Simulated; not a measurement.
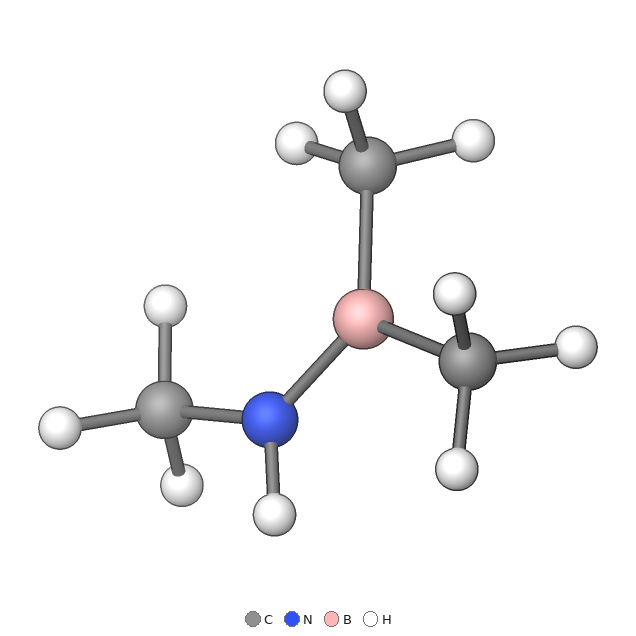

Starting geometry of the run.

Input:

```yaml
crystal:
  periodic: [false, false, false]
  atoms:
    - {symbol: C, position_ang: [-1.262125, -1.005236, 1.389285]}
    - {symbol: N, position_ang: [-0.635176, 0.173022, 0.843955]}
    - {symbol: B, position_ang: [0.242431, 0.299666, -0.238463]}
    - {symbol: C, position_ang: [0.720457, -0.934338, -1.098843]}
    - {symbol: C, position_ang: [0.764749, 1.745897, -0.605289]}
    - {symbol: H, position_ang: [-0.996579, -1.152671, 2.441324]}
    - {symbol: H, position_ang: [-2.353907, -0.950061, 1.322848]}
    - {symbol: H, position_ang: [-0.940273, -1.887382, 0.838739]}
    - {symbol: H, position_ang: [-0.887498, 1.018727, 1.331884]}
    - {symbol: H, position_ang: [0.365211, -1.913976, -0.774262]}
    - {symbol: H, position_ang: [1.814821, -0.972360, -1.124980]}
    - {symbol: H, position_ang: [0.407687, -0.801591, -2.140740]}
    - {symbol: H, position_ang: [0.376520, 2.539568, 0.040178]}
    - {symbol: H, position_ang: [0.503431, 2.002708, -1.637772]}
    - {symbol: H, position_ang: [1.858449, 1.787325, -0.558266]}
basis:
  gaussian: {orbitals: def2-SVP}
hamiltonian: {xc: {name: revPBE}}
md: {timestep: 0.5 fs, n_steps: 50, ensemble: nve, temperature: 1000, initial_velocities: maxwell_boltzmann, seed: 75}
```

It was started with:

```sh
dft run in.yaml --threads 4 --pin off --events-out ev --progress --plain --max-ram 10444MiB
```

Output (its end):

```
mean field -5435.67245154 eV, -199.7572781629 hartree, gradient 2.5e-5 eV, S^2 0.000000; 1 other end points of the search recorded, 0 dependent functions left out
the calculation of the forces begins
reference -5435.67249739 eV, -199.7572798481 hartree; 20, 20 occupied and 100, 100 virtual orbitals, 1380 factors
md step    50: t =    25.00 fs  T =   556.8 K  F+E_penalty+E_count = -5435.67245154 eV  E_kin = 0.935642 eV  conserved = -5434.73680931 eV  (29 SCF iters)
Total energy: -5435.67249739 eV, -199.7572798481 hartree
Atom 0 at    -1.291831    -0.973762     1.527256 Å, force    -0.750607     0.969256     0.696503 eV/Å
Atom 1 at    -0.683967     0.188205     0.797772 Å, force     0.128020    -1.623944    -0.470539 eV/Å
Atom 2 at     0.288622     0.220104    -0.271464 Å, force    -1.263173     1.321765    -0.160938 eV/Å
Atom 3 at     0.746997    -0.961501    -1.299486 Å, force     0.355510    -1.387798     3.189137 eV/Å
Atom 4 at     0.770363     1.772855    -0.512245 Å, force     1.329926    -3.496875    -0.791293 eV/Å
Atom 5 at    -1.349790    -0.552890     2.571076 Å, force    -0.377613    -0.758103    -0.185959 eV/Å
Atom 6 at    -2.359437    -1.326651     1.223177 Å, force     1.216243     0.747724     0.047227 eV/Å
Atom 7 at    -0.683527    -1.902246     1.608514 Å, force     0.273125     0.354619    -0.422767 eV/Å
Atom 8 at    -0.974524     1.094568     1.208965 Å, force     0.257600    -0.617054    -0.242803 eV/Å
Atom 9 at     0.786274    -2.055868    -0.793856 Å, force    -0.385196     1.985039    -1.196047 eV/Å
Atom 10 at     1.782545    -0.733820    -1.556096 Å, force     0.629438     0.022981    -0.420994 eV/Å
Atom 11 at     0.150113    -0.923157    -2.203248 Å, force    -0.543322    -0.208112    -0.652020 eV/Å
Atom 12 at     0.233282     2.508886    -0.036514 Å, force    -1.813392     2.214594     1.502506 eV/Å
Atom 13 at     0.937359     2.038943    -1.535478 Å, force    -0.076241     0.305067    -1.455770 eV/Å
Atom 14 at     1.779017     1.792190    -0.113841 Å, force     1.019682     0.170839     0.563758 eV/Å
Dipole moment:    -0.146255    -0.017347     0.250599 e Å
```

Self-consistency was reached.

Cost: the run behind this (15 atoms in its input) took 59 s on 4 threads of Arm Neoverse V2. The host was shared with other jobs. The program was a development build.
